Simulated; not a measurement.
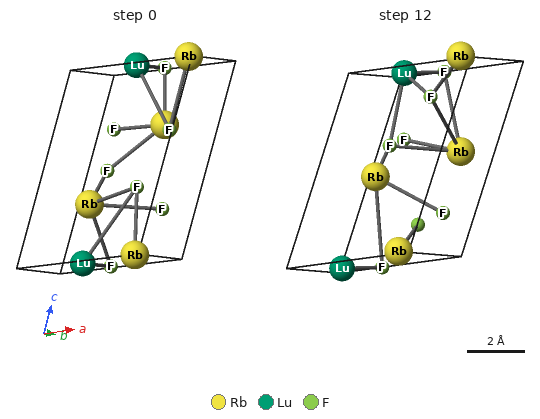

The structure of crystalline Rb3LuF6 (built on the Pr3NF6-1 type type) before (left) and after (right) a relaxation, at one scale.

The picture is a ball-and-stick view of the cell of the calculation, seen from a free direction.

All numbers below come from DFT, PBEsol, plane waves, PAW.

Input
```yaml
crystal:
  lattice:
    - [4.4823875, 0.0, 0.0]
    - [0.03858493, 6.66004797, 0.0]
    - [1.98685523, 3.25276228, 6.99028793]
  atoms:
    - { symbol: Rb, position: [0.958818, 0.037258, 0.000417] }
    - { symbol: Rb, position: [0.339, 0.345305, 0.30847] }
    - { symbol: Rb, position: [0.679705, 0.644128, 0.692477] }
    - { symbol: Lu, position: [0.445121, 0.2761, 0.000778] }
    - { symbol: F, position: [0.807097, 0.070047, 0.354998] }
    - { symbol: F, position: [0.297534, 0.647079, 0.488613] }
    - { symbol: F, position: [0.873762, 0.591571, 0.252136] }
    - { symbol: F, position: [0.504214, 0.760255, 0.994365] }
    - { symbol: F, position: [0.87425, 0.27137, 0.64338] }
    - { symbol: F, position: [0.168499, 0.882887, 0.712366] }
kpoints:
  mp_grid: { grid: [6, 4, 4] }
hamiltonian:
  xc: pbesol
scf:
  occupations: { method: fermi_dirac, width: 0.03 }
relax:
  f_tol: 0.01
  cell: {}
  max_steps: 120
output:
  write_density: true
  write_potential: true
  elf: true
  volumetric_format: npy
```

Run as
```bash
dft run input.yaml --threads 4 --pin off --max-ram 4608MiB --backend cpu --events-out ev --progress --plain --runs-dir out
```

Q: Describe what moved and what it gained.

A: The run was cut off at its time limit before the relaxation converged, so the last structure is only a point on the way. F9 moves most relative to the cell: 1.61 Å roughly along [−1 0 1]. By element the largest moves are F 1.61 Å, Rb 1.22 Å, Lu 1.11 Å. The volume changes by +3.5 %, with a 4.482 → 4.468 Å (−0.3 %), b 6.660 → 7.103 Å (+6.7 %), c 7.962 → 8.041 Å (+1.0 %), α 65.8° → 63.0°, β 75.5° → 72.3°, γ 89.7° → 85.7°. Some distances before and after: Rb1–Lu4 2.791 → 4.599 Å, Lu4–F7 3.976 → 2.200 Å, Lu4–F6 4.030 → 2.650 Å, Rb1–Lu4 (another image) 2.707 → 4.000 Å. New bonds form, among them: Lu4–F6 (4.03 → 2.65 Å), Lu4–F7 (3.98 → 2.20 Å). Bonds break, among them: Rb2–F5 (2.87 → 4.07 Å). Bond angles that change, for instance: F5–Rb1–F9 136.7° → 61.8°, Rb1–F9–Lu4 57.6° → 127.1°, Rb2–F8–Rb3 102.0° → 158.5°. The space group stays P1 (No. 1). Over 12 geometry steps the energy falls by 17.835 eV per cell of the calculation. Largest force component: 4.8 eV/Å at the start, 1.7 eV/Å at the end. The pressure goes from −3.94 to −0.68 GPa. The run took 5.8 min on 4 threads of Arm Neoverse V1, with other jobs on the host, peak memory 0.82 GiB.
